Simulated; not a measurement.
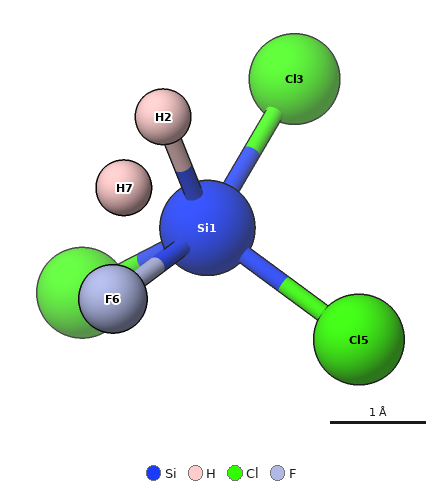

The input geometry (ball-and-stick view, seen at an oblique angle; atoms are numbered from 1 in the order of the input).

**Molecular dynamics, with input and output: SiH2Cl3F (part 1 of 3)**

The run: molecular dynamics of SiH2Cl3F. Method and program: RHF/6-31G*.

It belongs to a series of runs on one base structure; here: dynamics from the highest image of the converged band. Figures and captions count atoms from 1; the log counts them from 0 in places.

### The input
```yaml
crystal:
  periodic: [false, false, false]
  atoms:
    - { symbol: Si, position_ang: [-0.283178, 0.000197, -0.033309] }
    - { symbol: H, position_ang: [0.078331, -0.001041, 1.564558] }
    - { symbol: Cl, position_ang: [1.785101, 0.000464, -0.293833] }
    - { symbol: Cl, position_ang: [-0.811089, 1.745036, -0.937337] }
    - { symbol: Cl, position_ang: [-0.810935, -1.745079, -0.936452] }
    - { symbol: F, position_ang: [-1.840503, 0.000738, 0.957263] }
    - { symbol: H, position_ang: [-0.882626, -0.000315, 1.650208] }
basis:
  gaussian: { orbitals: "6-31G*" }
hamiltonian:
  xc: hf
md:
  timestep: 0.5
  n_steps: 200
  ensemble: nve
  temperature: 300.0
  initial_velocities: maxwell_boltzmann
  seed: 3042
```

Hardware: 2 threads of Arm Neoverse V1, 24 GiB of memory available, shared host.

Launch command:
```bash
dft run input.yaml --threads 2 --pin off --max-ram 3072MiB --backend cpu --events-out ev --progress --plain --runs-dir out
```

### Log
```
Engine: dft, aarch64-unknown-linux-gnu
Functional definition: HF
  exchange = exact_x
  correlation = 0
950 factors; integrals over basis functions are off by at most 7.1e-4 eV
mean field evaluation 1: about -48107.3922 eV, gradient 3.2e1 eV
mean field evaluation 2: about -48107.4838 eV, gradient 3.2e1 eV
mean field evaluation 4: about -48110.0152 eV, gradient 2.3e0 eV
mean field evaluation 8: about -48110.0402 eV, gradient 1.7e-4 eV
mean field -48110.04019224 eV, -1768.0113669082 hartree, gradient 1.1e-5 eV, S^2 0.000000; 0 other end points of the search recorded, 0 dependent functions left out
the calculation of the forces begins
reference -48110.04019224 eV, -1768.0113669082 hartree; 38, 38 occupied and 57, 57 virtual orbitals, 950 factors
md step     0: t =     0.00 fs  T =   300.0 K  F+E_penalty+E_count = -48110.04019224 eV  E_kin = 0.193890 eV  conserved = -48109.84630224 eV  (33 SCF iters)
these checks for a lower state are left out or cut short: starts, cluster_reference, orbital_swaps, neighbouring_geometries, increment
950 factors; integrals over basis functions are off by at most 7.1e-4 eV
mean field evaluation 16: about -48110.0394 eV, gradient 6.3e-6 eV
mean field -48110.03942104 eV, -1768.0113385671 hartree, gradient 1.6e-5 eV, S^2 0.000000; 0 other end points of the search recorded, 0 dependent functions left out
the calculation of the forces begins
reference -48110.03942104 eV, -1768.0113385671 hartree; 38, 38 occupied and 57, 57 virtual orbitals, 950 factors
md step     1: t =     0.50 fs  T =   298.8 K  F+E_penalty+E_count = -48110.03942104 eV  E_kin = 0.193126 eV  conserved = -48109.84629479 eV  (27 SCF iters)
[... from here on the SCF iterations and repeated set-up lines of each step are left out, up to the last step ...]
md step     2: t =     1.00 fs  T =   295.7 K  F+E_penalty+E_count = -48110.03736110 eV  E_kin = 0.191087 eV  conserved = -48109.84627427 eV  (27 SCF iters)
md step     3: t =     1.50 fs  T =   291.1 K  F+E_penalty+E_count = -48110.03435134 eV  E_kin = 0.188111 eV  conserved = -48109.84623995 eV  (28 SCF iters)
md step     4: t =     2.00 fs  T =   285.9 K  F+E_penalty+E_count = -48110.03094861 eV  E_kin = 0.184756 eV  conserved = -48109.84619230 eV  (28 SCF iters)
md step     5: t =     2.50 fs  T =   281.3 K  F+E_penalty+E_count = -48110.02792446 eV  E_kin = 0.181792 eV  conserved = -48109.84613221 eV  (28 SCF iters)
md step     6: t =     3.00 fs  T =   278.8 K  F+E_penalty+E_count = -48110.02624968 eV  E_kin = 0.180187 eV  conserved = -48109.84606255 eV  (28 SCF iters)
md step     7: t =     3.50 fs  T =   280.2 K  F+E_penalty+E_count = -48110.02705801 eV  E_kin = 0.181071 eV  conserved = -48109.84598716 eV  (27 SCF iters)
md step     8: t =     4.00 fs  T =   287.3 K  F+E_penalty+E_count = -48110.03159003 eV  E_kin = 0.185678 eV  conserved = -48109.84591235 eV  (34 SCF iters)
md step     9: t =     4.50 fs  T =   302.1 K  F+E_penalty+E_count = -48110.04110697 eV  E_kin = 0.195261 eV  conserved = -48109.84584637 eV  (32 SCF iters)
md step    10: t =     5.00 fs  T =   326.4 K  F+E_penalty+E_count = -48110.05677207 eV  E_kin = 0.210971 eV  conserved = -48109.84580131 eV  (32 SCF iters)
md step    11: t =     5.50 fs  T =   361.6 K  F+E_penalty+E_count = -48110.07949019 eV  E_kin = 0.233700 eV  conserved = -48109.84579013 eV  (32 SCF iters)
md step    12: t =     6.00 fs  T =   408.3 K  F+E_penalty+E_count = -48110.10972806 eV  E_kin = 0.263903 eV  conserved = -48109.84582487 eV  (32 SCF iters)
md step    13: t =     6.50 fs  T =   466.4 K  F+E_penalty+E_count = -48110.14736541 eV  E_kin = 0.301458 eV  conserved = -48109.84590696 eV  (32 SCF iters)
md step    14: t =     7.00 fs  T =   534.9 K  F+E_penalty+E_count = -48110.19169948 eV  E_kin = 0.345683 eV  conserved = -48109.84601634 eV  (33 SCF iters)
md step    15: t =     7.50 fs  T =   612.2 K  F+E_penalty+E_count = -48110.24174490 eV  E_kin = 0.395635 eV  conserved = -48109.84610961 eV  (33 SCF iters)
md step    16: t =     8.00 fs  T =   697.4 K  F+E_penalty+E_count = -48110.29683978 eV  E_kin = 0.450702 eV  conserved = -48109.84613777 eV  (33 SCF iters)
md step    17: t =     8.50 fs  T =   790.9 K  F+E_penalty+E_count = -48110.35723955 eV  E_kin = 0.511142 eV  conserved = -48109.84609797 eV  (33 SCF iters)
md step    18: t =     9.00 fs  T =   894.2 K  F+E_penalty+E_count = -48110.42401369 eV  E_kin = 0.577951 eV  conserved = -48109.84606301 eV  (33 SCF iters)
md step    19: t =     9.50 fs  T =  1008.4 K  F+E_penalty+E_count = -48110.49786386 eV  E_kin = 0.651725 eV  conserved = -48109.84613862 eV  (32 SCF iters)
md step    20: t =    10.00 fs  T =  1131.4 K  F+E_penalty+E_count = -48110.57758825 eV  E_kin = 0.731237 eV  conserved = -48109.84635138 eV  (33 SCF iters)
md step    21: t =    10.50 fs  T =  1258.2 K  F+E_penalty+E_count = -48110.65977974 eV  E_kin = 0.813183 eV  conserved = -48109.84659644 eV  (36 SCF iters)
md step    22: t =    11.00 fs  T =  1382.8 K  F+E_penalty+E_count = -48110.74043496 eV  E_kin = 0.893707 eV  conserved = -48109.84672808 eV  (33 SCF iters)
md step    23: t =    11.50 fs  T =  1501.7 K  F+E_penalty+E_count = -48110.81720353 eV  E_kin = 0.970522 eV  conserved = -48109.84668135 eV  (33 SCF iters)
md step    24: t =    12.00 fs  T =  1615.3 K  F+E_penalty+E_count = -48110.89045325 eV  E_kin = 1.043945 eV  conserved = -48109.84650795 eV  (33 SCF iters)
md step    25: t =    12.50 fs  T =  1727.1 K  F+E_penalty+E_count = -48110.96254944 eV  E_kin = 1.116225 eV  conserved = -48109.84632483 eV  (33 SCF iters)
md step    26: t =    13.00 fs  T =  1841.0 K  F+E_penalty+E_count = -48111.03610207 eV  E_kin = 1.189865 eV  conserved = -48109.84623701 eV  (33 SCF iters)
md step    27: t =    13.50 fs  T =  1958.9 K  F+E_penalty+E_count = -48111.11232691 eV  E_kin = 1.266035 eV  conserved = -48109.84629187 eV  (33 SCF iters)
md step    28: t =    14.00 fs  T =  2079.3 K  F+E_penalty+E_count = -48111.19030264 eV  E_kin = 1.343844 eV  conserved = -48109.84645906 eV  (34 SCF iters)
md step    29: t =    14.50 fs  T =  2198.4 K  F+E_penalty+E_count = -48111.26745447 eV  E_kin = 1.420818 eV  conserved = -48109.84663689 eV  (34 SCF iters)
md step    30: t =    15.00 fs  T =  2312.3 K  F+E_penalty+E_count = -48111.34112679 eV  E_kin = 1.494427 eV  conserved = -48109.84670002 eV  (34 SCF iters)
md step    31: t =    15.50 fs  T =  2419.7 K  F+E_penalty+E_count = -48111.41046501 eV  E_kin = 1.563874 eV  conserved = -48109.84659066 eV  (34 SCF iters)
md step    32: t =    16.00 fs  T =  2523.3 K  F+E_penalty+E_count = -48111.47719793 eV  E_kin = 1.630796 eV  conserved = -48109.84640224 eV  (35 SCF iters)
md step    33: t =    16.50 fs  T =  2627.0 K  F+E_penalty+E_count = -48111.54418143 eV  E_kin = 1.697850 eV  conserved = -48109.84633136 eV  (35 SCF iters)
md step    34: t =    17.00 fs  T =  2732.5 K  F+E_penalty+E_count = -48111.61249418 eV  E_kin = 1.766003 eV  conserved = -48109.84649150 eV  (35 SCF iters)
md step    35: t =    17.50 fs  T =  2836.2 K  F+E_penalty+E_count = -48111.67980615 eV  E_kin = 1.833021 eV  conserved = -48109.84678507 eV  (34 SCF iters)
md step    36: t =    18.00 fs  T =  2931.7 K  F+E_penalty+E_count = -48111.74179656 eV  E_kin = 1.894789 eV  conserved = -48109.84700802 eV  (34 SCF iters)
md step    37: t =    18.50 fs  T =  3014.3 K  F+E_penalty+E_count = -48111.79516267 eV  E_kin = 1.948119 eV  conserved = -48109.84704338 eV  (34 SCF iters)
md step    38: t =    19.00 fs  T =  3082.9 K  F+E_penalty+E_count = -48111.83942361 eV  E_kin = 1.992496 eV  conserved = -48109.84692775 eV  (34 SCF iters)
md step    39: t =    19.50 fs  T =  3140.4 K  F+E_penalty+E_count = -48111.87644715 eV  E_kin = 2.029668 eV  conserved = -48109.84677915 eV  (34 SCF iters)
md step    40: t =    20.00 fs  T =  3190.4 K  F+E_penalty+E_count = -48111.90865792 eV  E_kin = 2.061952 eV  conserved = -48109.84670564 eV  (34 SCF iters)
md step    41: t =    20.50 fs  T =  3234.7 K  F+E_penalty+E_count = -48111.93732909 eV  E_kin = 2.090574 eV  conserved = -48109.84675521 eV  (34 SCF iters)
md step    42: t =    21.00 fs  T =  3272.3 K  F+E_penalty+E_count = -48111.96180660 eV  E_kin = 2.114905 eV  conserved = -48109.84690202 eV  (34 SCF iters)
md step    43: t =    21.50 fs  T =  3300.1 K  F+E_penalty+E_count = -48111.97993104 eV  E_kin = 2.132881 eV  conserved = -48109.84705000 eV  (35 SCF iters)
md step    44: t =    22.00 fs  T =  3315.0 K  F+E_penalty+E_count = -48111.98954107 eV  E_kin = 2.142468 eV  conserved = -48109.84707307 eV  (34 SCF iters)
md step    45: t =    22.50 fs  T =  3316.6 K  F+E_penalty+E_count = -48111.99042670 eV  E_kin = 2.143537 eV  conserved = -48109.84688988 eV  (34 SCF iters)
md step    46: t =    23.00 fs  T =  3309.5 K  F+E_penalty+E_count = -48111.98550662 eV  E_kin = 2.138952 eV  conserved = -48109.84655469 eV  (28 SCF iters)
md step    47: t =    23.50 fs  T =  3301.4 K  F+E_penalty+E_count = -48111.97993223 eV  E_kin = 2.133676 eV  conserved = -48109.84625653 eV  (27 SCF iters)
md step    48: t =    24.00 fs  T =  3299.0 K  F+E_penalty+E_count = -48111.97827354 eV  E_kin = 2.132116 eV  conserved = -48109.84615759 eV  (28 SCF iters)
md step    49: t =    24.50 fs  T =  3304.8 K  F+E_penalty+E_count = -48111.98213354 eV  E_kin = 2.135900 eV  conserved = -48109.84623384 eV  (28 SCF iters)
md step    50: t =    25.00 fs  T =  3317.7 K  F+E_penalty+E_count = -48111.99050681 eV  E_kin = 2.144201 eV  conserved = -48109.84630590 eV  (28 SCF iters)
md step    51: t =    25.50 fs  T =  3336.1 K  F+E_penalty+E_count = -48112.00237863 eV  E_kin = 2.156145 eV  conserved = -48109.84623404 eV  (28 SCF iters)
md step    52: t =    26.00 fs  T =  3361.9 K  F+E_penalty+E_count = -48112.01884678 eV  E_kin = 2.172821 eV  conserved = -48109.84602543 eV  (27 SCF iters)
md step    53: t =    26.50 fs  T =  3399.8 K  F+E_penalty+E_count = -48112.04308885 eV  E_kin = 2.197295 eV  conserved = -48109.84579401 eV  (26 SCF iters)
md step    54: t =    27.00 fs  T =  3455.1 K  F+E_penalty+E_count = -48112.07866699 eV  E_kin = 2.233003 eV  conserved = -48109.84566421 eV  (26 SCF iters)
md step    55: t =    27.50 fs  T =  3530.7 K  F+E_penalty+E_count = -48112.12758615 eV  E_kin = 2.281878 eV  conserved = -48109.84570774 eV  (26 SCF iters)
md step    56: t =    28.00 fs  T =  3625.6 K  F+E_penalty+E_count = -48112.18914650 eV  E_kin = 2.343226 eV  conserved = -48109.84592021 eV  (26 SCF iters)
md step    57: t =    28.50 fs  T =  3734.8 K  F+E_penalty+E_count = -48112.26003078 eV  E_kin = 2.413792 eV  conserved = -48109.84623887 eV  (28 SCF iters)
md step    58: t =    29.00 fs  T =  3851.2 K  F+E_penalty+E_count = -48112.33551396 eV  E_kin = 2.489016 eV  conserved = -48109.84649791 eV  (27 SCF iters)
md step    59: t =    29.50 fs  T =  3968.8 K  F+E_penalty+E_count = -48112.41160863 eV  E_kin = 2.565010 eV  conserved = -48109.84659824 eV  (27 SCF iters)
md step    60: t =    30.00 fs  T =  4085.1 K  F+E_penalty+E_count = -48112.48672855 eV  E_kin = 2.640195 eV  conserved = -48109.84653330 eV  (28 SCF iters)
md step    61: t =    30.50 fs  T =  4201.2 K  F+E_penalty+E_count = -48112.56171613 eV  E_kin = 2.715266 eV  conserved = -48109.84644973 eV  (33 SCF iters)
md step    62: t =    31.00 fs  T =  4318.6 K  F+E_penalty+E_count = -48112.63764835 eV  E_kin = 2.791121 eV  conserved = -48109.84652687 eV  (33 SCF iters)
md step    63: t =    31.50 fs  T =  4435.1 K  F+E_penalty+E_count = -48112.71320681 eV  E_kin = 2.866415 eV  conserved = -48109.84679167 eV  (33 SCF iters)
md step    64: t =    32.00 fs  T =  4544.7 K  F+E_penalty+E_count = -48112.78430024 eV  E_kin = 2.937218 eV  conserved = -48109.84708193 eV  (34 SCF iters)
md step    65: t =    32.50 fs  T =  4640.6 K  F+E_penalty+E_count = -48112.84642794 eV  E_kin = 2.999213 eV  conserved = -48109.84721481 eV  (33 SCF iters)
md step    66: t =    33.00 fs  T =  4719.6 K  F+E_penalty+E_count = -48112.89741022 eV  E_kin = 3.050267 eV  conserved = -48109.84714337 eV  (34 SCF iters)
md step    67: t =    33.50 fs  T =  4783.0 K  F+E_penalty+E_count = -48112.93818244 eV  E_kin = 3.091229 eV  conserved = -48109.84695386 eV  (35 SCF iters)
md step    68: t =    34.00 fs  T =  4834.9 K  F+E_penalty+E_count = -48112.97154365 eV  E_kin = 3.124768 eV  conserved = -48109.84677547 eV  (34 SCF iters)
md step    69: t =    34.50 fs  T =  4879.3 K  F+E_penalty+E_count = -48113.00016592 eV  E_kin = 3.153463 eV  conserved = -48109.84670254 eV  (33 SCF iters)
md step    70: t =    35.00 fs  T =  4917.7 K  F+E_penalty+E_count = -48113.02509521 eV  E_kin = 3.178335 eV  conserved = -48109.84676055 eV  (33 SCF iters)
md step    71: t =    35.50 fs  T =  4948.9 K  F+E_penalty+E_count = -48113.04533449 eV  E_kin = 3.198446 eV  conserved = -48109.84688841 eV  (33 SCF iters)
md step    72: t =    36.00 fs  T =  4969.4 K  F+E_penalty+E_count = -48113.05869200 eV  E_kin = 3.211693 eV  conserved = -48109.84699887 eV  (34 SCF iters)
md step    73: t =    36.50 fs  T =  4976.8 K  F+E_penalty+E_count = -48113.06344178 eV  E_kin = 3.216478 eV  conserved = -48109.84696380 eV  (33 SCF iters)
md step    74: t =    37.00 fs  T =  4972.0 K  F+E_penalty+E_count = -48113.06014923 eV  E_kin = 3.213403 eV  conserved = -48109.84674672 eV  (34 SCF iters)
md step    75: t =    37.50 fs  T =  4960.0 K  F+E_penalty+E_count = -48113.05210640 eV  E_kin = 3.205640 eV  conserved = -48109.84646590 eV  (27 SCF iters)
md step    76: t =    38.00 fs  T =  4946.9 K  F+E_penalty+E_count = -48113.04351431 eV  E_kin = 3.197193 eV  conserved = -48109.84632150 eV  (27 SCF iters)
md step    77: t =    38.50 fs  T =  4936.0 K  F+E_penalty+E_count = -48113.03653003 eV  E_kin = 3.190124 eV  conserved = -48109.84640555 eV  (27 SCF iters)
md step    78: t =    39.00 fs  T =  4925.5 K  F+E_penalty+E_count = -48113.02993998 eV  E_kin = 3.183339 eV  conserved = -48109.84660050 eV  (28 SCF iters)
md step    79: t =    39.50 fs  T =  4911.3 K  F+E_penalty+E_count = -48113.02085697 eV  E_kin = 3.174149 eV  conserved = -48109.84670772 eV  (27 SCF iters)
md step    80: t =    40.00 fs  T =  4891.0 K  F+E_penalty+E_count = -48113.00765469 eV  E_kin = 3.161022 eV  conserved = -48109.84663243 eV  (28 SCF iters)
md step    81: t =    40.50 fs  T =  4866.2 K  F+E_penalty+E_count = -48112.99145363 eV  E_kin = 3.145025 eV  conserved = -48109.84642894 eV  (26 SCF iters)
md step    82: t =    41.00 fs  T =  4841.6 K  F+E_penalty+E_count = -48112.97537747 eV  E_kin = 3.129156 eV  conserved = -48109.84622148 eV  (26 SCF iters)
md step    83: t =    41.50 fs  T =  4822.1 K  F+E_penalty+E_count = -48112.96266075 eV  E_kin = 3.116545 eV  conserved = -48109.84611536 eV  (26 SCF iters)
md step    84: t =    42.00 fs  T =  4810.2 K  F+E_penalty+E_count = -48112.95497155 eV  E_kin = 3.108818 eV  conserved = -48109.84615386 eV  (27 SCF iters)
md step    85: t =    42.50 fs  T =  4804.9 K  F+E_penalty+E_count = -48112.95171987 eV  E_kin = 3.105416 eV  conserved = -48109.84630358 eV  (26 SCF iters)
md step    86: t =    43.00 fs  T =  4802.9 K  F+E_penalty+E_count = -48112.95058959 eV  E_kin = 3.104124 eV  conserved = -48109.84646564 eV  (26 SCF iters)
md step    87: t =    43.50 fs  T =  4800.6 K  F+E_penalty+E_count = -48112.94911387 eV  E_kin = 3.102601 eV  conserved = -48109.84651287 eV  (27 SCF iters)
md step    88: t =    44.00 fs  T =  4796.9 K  F+E_penalty+E_count = -48112.94661458 eV  E_kin = 3.100237 eV  conserved = -48109.84637806 eV  (27 SCF iters)
md step    89: t =    44.50 fs  T =  4795.1 K  F+E_penalty+E_count = -48112.94517725 eV  E_kin = 3.099043 eV  conserved = -48109.84613411 eV  (26 SCF iters)
md step    90: t =    45.00 fs  T =  4800.4 K  F+E_penalty+E_count = -48112.94847001 eV  E_kin = 3.102495 eV  conserved = -48109.84597533 eV  (26 SCF iters)
md step    91: t =    45.50 fs  T =  4816.4 K  F+E_penalty+E_count = -48112.95885511 eV  E_kin = 3.112814 eV  conserved = -48109.84604143 eV  (26 SCF iters)
md step    92: t =    46.00 fs  T =  4841.5 K  F+E_penalty+E_count = -48112.97535551 eV  E_kin = 3.129087 eV  conserved = -48109.84626892 eV  (33 SCF iters)
md step    93: t =    46.50 fs  T =  4871.0 K  F+E_penalty+E_count = -48112.99457739 eV  E_kin = 3.148117 eV  conserved = -48109.84646050 eV  (26 SCF iters)
md step    94: t =    47.00 fs  T =  4900.4 K  F+E_penalty+E_count = -48113.01360590 eV  E_kin = 3.167124 eV  conserved = -48109.84648140 eV  (26 SCF iters)
md step    95: t =    47.50 fs  T =  4929.2 K  F+E_penalty+E_count = -48113.03206814 eV  E_kin = 3.185718 eV  conserved = -48109.84635034 eV  (25 SCF iters)
md step    96: t =    48.00 fs  T =  4960.2 K  F+E_penalty+E_count = -48113.05193524 eV  E_kin = 3.205752 eV  conserved = -48109.84618344 eV  (26 SCF iters)
md step    97: t =    48.50 fs  T =  4997.2 K  F+E_penalty+E_count = -48113.07578227 eV  E_kin = 3.229685 eV  conserved = -48109.84609722 eV  (26 SCF iters)
md step    98: t =    49.00 fs  T =  5042.2 K  F+E_penalty+E_count = -48113.10494183 eV  E_kin = 3.258785 eV  conserved = -48109.84615654 eV  (27 SCF iters)
md step    99: t =    49.50 fs  T =  5093.8 K  F+E_penalty+E_count = -48113.13849142 eV  E_kin = 3.292143 eV  conserved = -48109.84634834 eV  (26 SCF iters)
md step   100: t =    50.00 fs  T =  5147.6 K  F+E_penalty+E_count = -48113.17345413 eV  E_kin = 3.326865 eV  conserved = -48109.84658898 eV  (26 SCF iters)
md step   101: t =    50.50 fs  T =  5197.9 K  F+E_penalty+E_count = -48113.20613548 eV  E_kin = 3.359383 eV  conserved = -48109.84675295 eV  (26 SCF iters)
md step   102: t =    51.00 fs  T =  5241.1 K  F+E_penalty+E_count = -48113.23407405 eV  E_kin = 3.387330 eV  conserved = -48109.84674436 eV  (33 SCF iters)
md step   103: t =    51.50 fs  T =  5277.5 K  F+E_penalty+E_count = -48113.25744555 eV  E_kin = 3.410851 eV  conserved = -48109.84659447 eV  (33 SCF iters)
md step   104: t =    52.00 fs  T =  5310.3 K  F+E_penalty+E_count = -48113.27853039 eV  E_kin = 3.432058 eV  conserved = -48109.84647263 eV  (34 SCF iters)
md step   105: t =    52.50 fs  T =  5342.1 K  F+E_penalty+E_count = -48113.29913595 eV  E_kin = 3.452582 eV  conserved = -48109.84655385 eV  (33 SCF iters)
md step   106: t =    53.00 fs  T =  5370.9 K  F+E_penalty+E_count = -48113.31806198 eV  E_kin = 3.471232 eV  conserved = -48109.84683040 eV  (33 SCF iters)
md step   107: t =    53.50 fs  T =  5390.8 K  F+E_penalty+E_count = -48113.33121575 eV  E_kin = 3.484097 eV  conserved = -48109.84711908 eV  (33 SCF iters)
```

Cost: the run behind this (7 atoms in its input) needed 4.5 min of wall time on 2 threads of Arm Neoverse V1. The machine was shared, so the time is rough. The program was a development build.
